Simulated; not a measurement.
## Single-point calculation of YN

YN (Fm-3m, 2 atoms in the cell), computed with DFT, PBE, plane waves, PAW, Ueff = 1 eV on Y d, no spin polarisation.

Figures and captions count atoms from 1; the log counts them from 0 in places.

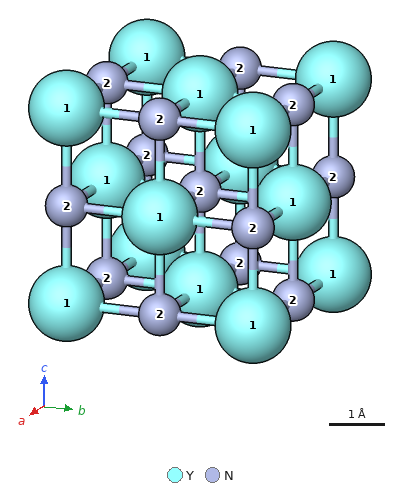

Figure 1. The structure as given in the input (ball-and-stick view of the cell 4 times as large as that of the calculation, set on its symmetry axes, seen slightly off an axis; atoms are numbered from 1 in the order of the input). Near neighbours in the crystal (not all of them lie inside the picture): Y has 6 N at 1.88 Å; N has 6 Y at 1.88 Å.

Results in brief:

| quantity | value |
| --- | --- |
| outcome | converged |
| space group (tolerance 0.01 Å) | Fm-3m (225) |
| electrons treated | 16 |
| free energy | −4219.9755 eV |
| Fermi energy | 29.973 eV |
| pressure | 589.35 GPa |
| largest force (length of the vector) | under 0.001 eV/Å |
| hardware | 1 thread of Arm Neoverse V1, 24 GiB of memory available, shared host |
| wall time | 51 s |
| peak memory | 0.57 GiB |

Remarks:

Settings chosen away from the usual ones: crystal.symmetry = {"detect": false}, hamiltonian.hubbard = {"sites": [{"species": "Y", "l": "d", "u_eff": 1.0}], "double_counting": "amf"}. The program warns: the field gradients leave out spin–orbit coupling. The cell is under a pressure of 589 GPa at this level, so it is not at its equilibrium volume.

Input file:
```yaml
crystal:
  lattice:
    - [0.0, 1.8762024764, 1.8762024764]
    - [1.8762024764, 0.0, 1.8762024764]
    - [1.8762024764, 1.8762024764, 0.0]
  atoms:
    - { symbol: "Y", position: [0.0, 0.0, 0.0] }
    - { symbol: "N", position: [0.5, 0.5, 0.5] }
  symmetry: { detect: false }
kpoints:
  mp_grid: { grid: [13, 13, 13] }
  band_path:
    path:
      - [0.0, 0.0, 0.0]
      - [0.5, 0.0, 0.5]
      - [0.625, 0.25, 0.625]
      - [0.375, 0.375, 0.75]
      - [0.0, 0.0, 0.0]
      - [0.5, 0.5, 0.5]
      - [0.5, 0.25, 0.75]
      - [0.5, 0.0, 0.5]
    npoints: 6
scf:
  occupations: { method: fermi_dirac, width: 0.05 }
hamiltonian:
  xc: pbe
  pseudopotentials: { kind: paw }
  hubbard: { sites: [{ species: "Y", l: d, u_eff: 1.0 }], double_counting: amf }
output:
  forces: true
  stress: true
  eigenvalues: true
  efg: { contact_densities: true }
  populations: true
  write_density: true
  write_potential: true
  elf: true
  volumetric_format: npy
```

Run as:
```bash
dft run input.yaml --threads 1 --pin off --max-ram 2048MiB --backend cpu --events-out ev --progress --plain --runs-dir out
```

Output:
```
Y: projections on atomic orbitals take those of the free atom [Ar 3d10] 4s2 4p6 4d1 5s2, of charge +0.00 (hamiltonian.pseudopotentials.projection_atoms); the dataset's partial waves leave at most 3.7e-6 of an orbital's norm unspanned inside its sphere
N: projections on atomic orbitals take those of the free atom [He] 2s2 2p3, of charge +0.00 (hamiltonian.pseudopotentials.projection_atoms); the dataset's partial waves leave at most 9.3e-9 of an orbital's norm unspanned inside its sphere
Y: output.efg is read without spin–orbit coupling, which moves field gradients at and beside such atoms by some per cent and up to a factor of two; PAW files take it under magnetization.noncollinear and magnetization.spin_orbit
Engine: dft, aarch64-unknown-linux-gnu
Pseudopotentials: kind: paw
Pseudopotential: Y, paw, valence charge 11, recommended cutoff 420 eV (normal), Y.paw
Pseudopotential: N, paw, valence charge 5, recommended cutoff 420 eV (normal), N.paw
Functional definition: PBE
  parameter kappa = 0.804
  parameter beta = 0.06672455060314922
  exchange = pbe_x(kappa = kappa, mu = beta*pi^2/3)
  correlation = pbe_c(beta = beta)
Crystal: 2 atoms, lattice volume = 13.209 Å³
Basis set: ecut = 420 eV, 259 PW (Γ), exchange–correlation on 36×36×36 points (8 copies of the dense FFT grid, shifted against one another)
Bands: 12, of which v1, the nominal top of the filled ones, is band 8 counted from 1 (7 counted from 0)
Symmetry: 1 space group operations
k-points: 1099 of 2197 (time reversal used)
Non-local potential: Y, projectors of the file, l = 0: 3, l = 1: 2, l = 2: 2, l = 3: 1
Non-local potential: N, projectors of the file, l = 0: 2, l = 1: 2, l = 2: 1
PAW form: soft (Blöchl's): semilocal exchange-correlation on the pseudo side does not see the compensation charge
PAW one-centre angular grid: Y, 590 points (default); XC on 64 Gauss nodes
PAW one-centre angular grid: N, 110 points (default); XC on 64 Gauss nodes
Initial density: superposition of atomic densities (chi_scale 0.1, normalization cell, long waves kept (reshape's long-wave potential 0.00 eV rms))
Initial wavefunctions: pseudopotential atomic-orbital guess
Functional: x = pbe(κ = 0.804, μ = 0.2195149727645171), c = pbe(β = 0.06672455060314922)
SCF iter   1: F=—  HF=-4221.057188 eV  |F-HF|=—  |Δ(HF+E_count)|=         —  Δρ=1.94e-1  dr2=4.14e0  ethr=3.10e-3  ⟨swp⟩=5.7  Hψ=77641  notcnv=0
preconditioner: auto → none  [metal: Δε(μ)=0.111 eV  Ē_g=24.911 eV  σ=0.050 eV  W_gap=0.49  n_scr=0 (ndim 8)  ℏωp=40.7 eV  f_vac=0.000  D(μ)=0.86/eV (n_scr^D=14)]
SCF iter   2: F=—  HF=-4220.241942 eV  |F-HF|=—  |Δ(HF+E_count)|=   8.15e-1  Δρ=9.84e-2  dr2=1.02e0  ethr=3.10e-3  ⟨swp⟩=3.5  Hψ=39207  notcnv=0
SCF iter   3: F=—  HF=-4219.965249 eV  |F-HF|=—  |Δ(HF+E_count)|=   2.77e-1  Δρ=1.66e-2  dr2=1.82e-2  ethr=3.10e-3  ⟨swp⟩=2.3  Hψ=24589  notcnv=0
SCF iter   4: F=—  HF=-4219.975214 eV  |F-HF|=—  |Δ(HF+E_count)|=   9.97e-3  Δρ=1.64e-3  dr2=1.12e-4  ethr=1.14e-4  ⟨swp⟩=2.7  Hψ=28528  notcnv=0
SCF iter   5: F=—  HF=-4219.975458 eV  |F-HF|=—  |Δ(HF+E_count)|=   2.44e-4  Δρ=2.61e-4  dr2=3.83e-6  ethr=6.97e-7  ⟨swp⟩=2.7  Hψ=21255  notcnv=0
SCF iter   6: F=—  HF=-4219.975459 eV  |F-HF|=—  |Δ(HF+E_count)|=   8.46e-7  Δρ=4.18e-5  dr2=4.85e-8  ethr=6.25e-10  ⟨swp⟩=7.2  Hψ=85391  notcnv=0
SCF iter   7: F=-4219.975459 eV  HF=-4219.975459 eV  |F-HF|=3.75e-10  |Δ(HF+E_count)|=   2.95e-9  Δρ=3.60e-6  dr2=7.80e-10  ethr=3.03e-10  ⟨swp⟩=5.1  Hψ=70506  notcnv=0
SCF 1 converged in 7 iterations: F = -4219.975459 eV  dr2 = 7.80e-10
  greatest PAW one-centre occupation: 0.996 electrons in one spin orbital (limit 2), on the Y atom at site 0 (counted from 0), in its partial waves of l = 0
NSCF: frozen V_eff on 43 k-points
SCF converged after 7 iterations
Free energy (F): -4219.975459 eV
Harris-Foulkes:  -4219.975459 eV  (|F-HF|=3.75e-10)
Internal energy: -4219.969459 eV  (E = F + TS)
E sigma→0 (E₀):  -4219.972459 eV
Entropy (-TS):   -0.006000 eV (-3.000 meV/atom)
Fermi energy:    29.973366 eV
--- Per-component energies (eV) ---
  E_band       = 213.643086
  E_kinetic    = 512.121075
  E_local      = -200.633400  (includes V_loc(G=0)·N_el)
  E_nonlocal   = 106.793070
  E_hartree    = 90.022417
  E_xc         = -254.730849
  E_vxc        = -304.138633  (∫ρ·V_xc dr)
  E_hubbard    = -0.005333  (on-site DFT+U / exact-exchange correction)
  E_vhub       = -0.010666  (the Hubbard potential's part of the band-sum identity)
  E_paw        = -2959.164941  (= ΣΔE_a)
  E_vpaw       = -80.533124  (= ΣTr[D̂ρ^β])
  E_aug_tail   = 0.000117  (compensation charges beyond the density's cutoff)
  E_ewald      = -1514.371616
  E_smearing   = -0.006000  (= −TS)
  E_closure    = 0.000000  (closes the sum)
  Σ components = -4219.975459   (vs F -4219.975459, Δ=0.00e0)
DFT+U double counting: amf (around mean field; hamiltonian.hubbard.double_counting)
--- Forces (eV/Å), atoms counted from 1 ---
  atom   1  Y      0.00000000     0.00000002     0.00000004
  atom   2  N     -0.00000000    -0.00000004    -0.00000006
  max |Σ_I F_I| component: 2.08e-8 eV/Å
--- Stress (GPa, compression-positive) ---
      589.354435      -0.000000       0.000000
       -0.000000     589.354435       0.000001
        0.000000       0.000001     589.354435
  P = ⅓ Tr σ = 589.3544 GPa (5893.544 kbar)
--- PAW observables at the nuclei: V_zz in 10²¹ V/m², potentials from the cell's mean, atoms counted from 1 ---
  atom   1  Y  V_zz =    +0.000001   η = 0.7907   by run symmetry: not_imposed
            electrostatic potential = -5744.085386 V   contact ρ = 443922.850469 e/Å³
  atom   2  N  V_zz =    -0.000000   η = 0.8869   by run symmetry: not_imposed
            electrostatic potential = -541.459840 V   contact ρ = 1421.892953 e/Å³
--- Band table (eV; the first three rows and the last of 1099) ---
  k-point 0: bands = ["-12.9136", "11.1867", "11.1867", "11.1867", "15.8265", "28.0036", "28.0036", "28.0036", "31.3725", "31.3725", "31.3725", "36.1347"]
  k-point 1: bands = ["-12.8053", "10.2134", "11.1647", "11.1647", "16.6166", "27.3345", "27.3345", "27.5240", "31.4830", "31.7086", "31.7086", "37.0571"]
  k-point 2: bands = ["-12.4909", "8.2823", "11.1073", "11.1073", "18.0063", "25.9415", "25.9415", "26.4281", "31.8791", "32.6326", "32.6326", "39.2607"]
  k-point 1098: bands = ["-10.4218", "2.0768", "10.2915", "10.7706", "19.9531", "22.1912", "22.4201", "24.0729", "38.1089", "38.2805", "39.5963", "43.1228"]
Occupation matrices written to [file]
--- Löwdin populations: 2 sites ---
  site symbol       q [e]
     0      Y     10.8217
     1      N      5.1194
  spilling = 0.003682 (of n_electrons = 16.000000)
```

File populations.tsv:
```
# site	symbol	l	j	q
# orbitals = lowdin
# n_electrons = 16.000000
# spilling = 0.003682
# projection_atom_Y: [Ar 3d10] 4s2 4p6 4d1 5s2
# projection_atom_N: [He] 2s2 2p3
0	Y	0_4S	-	1.816200
0	Y	0_5S	-	0.331814
0	Y	1_4P	-	5.753347
0	Y	2_4D	-	2.920298
1	N	0_2S	-	1.292912
1	N	1_2P	-	3.826524
```

File rho_z.tsv:
```
# z_ang	rho[e/angstrom^3]
# format = dft-planar-average/11
# lattice	0.000000000	1.876202476	1.876202476
# lattice	1.876202476	0.000000000	1.876202476
# lattice	1.876202476	1.876202476	0.000000000
# sites	2
# site	39	0.000000000	0.000000000	0.000000000
# site	7	1.876202476	1.876202476	1.876202476
0.000000	1.380250e0
0.147408	1.368842e0
0.294817	1.331050e0
0.442225	1.265134e0
0.589634	1.187097e0
0.737042	1.128732e0
0.884450	1.109750e0
1.031859	1.119046e0
1.179267	1.132816e0
1.326675	1.138170e0
1.474084	1.132816e0
1.621492	1.119046e0
1.768901	1.109750e0
1.916309	1.128732e0
2.063717	1.187097e0
2.211126	1.265134e0
2.358534	1.331050e0
2.505943	1.368842e0
```

File v_z.tsv:
```
# z_ang	v_es[eV]	v_tot[eV]
# format = dft-planar-average/11
# xc	pbe
# density_cutoff_ev	1680
# datasets	Y=:simpson_from_first_knot:soft	N=:simpson_from_first_knot:soft
# lattice	0.000000000	1.876202476	1.876202476
# lattice	1.876202476	0.000000000	1.876202476
# lattice	1.876202476	1.876202476	0.000000000
# sites	2
# site	39	0.000000000	0.000000000	0.000000000
# site	7	1.876202476	1.876202476	1.876202476
0.000000	6.350993e0	-1.036184e1
0.147408	6.711895e0	-9.943884e0
0.294817	7.799646e0	-8.699456e0
0.442225	9.328927e0	-6.947161e0
0.589634	1.071673e1	-5.299284e0
0.737042	1.175664e1	-3.975012e0
0.884450	1.249014e1	-2.951111e0
1.031859	1.292475e1	-2.248295e0
1.179267	1.308884e1	-1.870315e0
1.326675	1.311300e1	-1.757751e0
1.474084	1.308884e1	-1.870315e0
1.621492	1.292475e1	-2.248295e0
1.768901	1.249014e1	-2.951111e0
1.916309	1.175664e1	-3.975012e0
2.063717	1.071673e1	-5.299284e0
2.211126	9.328927e0	-6.947161e0
2.358534	7.799646e0	-8.699456e0
2.505943	6.711895e0	-9.943884e0
```

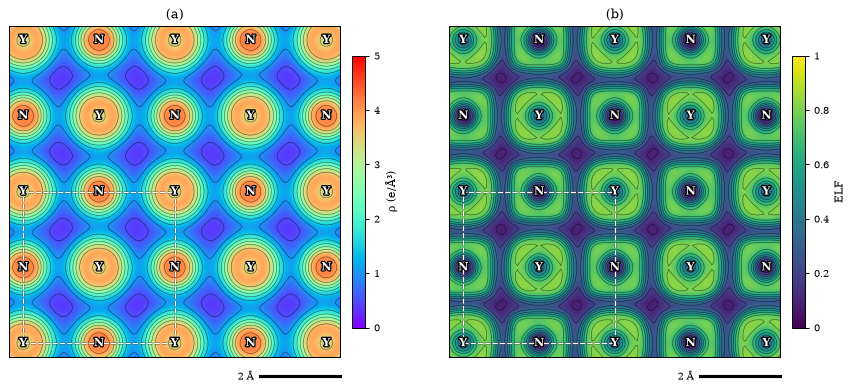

Figure 2. (a) valence electron density; (b) electron localisation function on the (001) plane of the conventional cell. Y–N (1.88 Å): ρ is about 1.2 e/Å³ halfway; the ELF peaks at about 0.75 in the valence shell of N, 0.5 Å from its nucleus, and drops to about 0.30 between the two atoms (no shared pair; the contact is polar). Away from the nuclei the density in this plane falls to 1.1 e/Å³ at its lowest. The strong features right at Y lie inside the PAW spheres (semicore, d or f shells) and say nothing about bonding. Core electrons are frozen (PAW), so the fields are smoothed inside the atomic spheres.
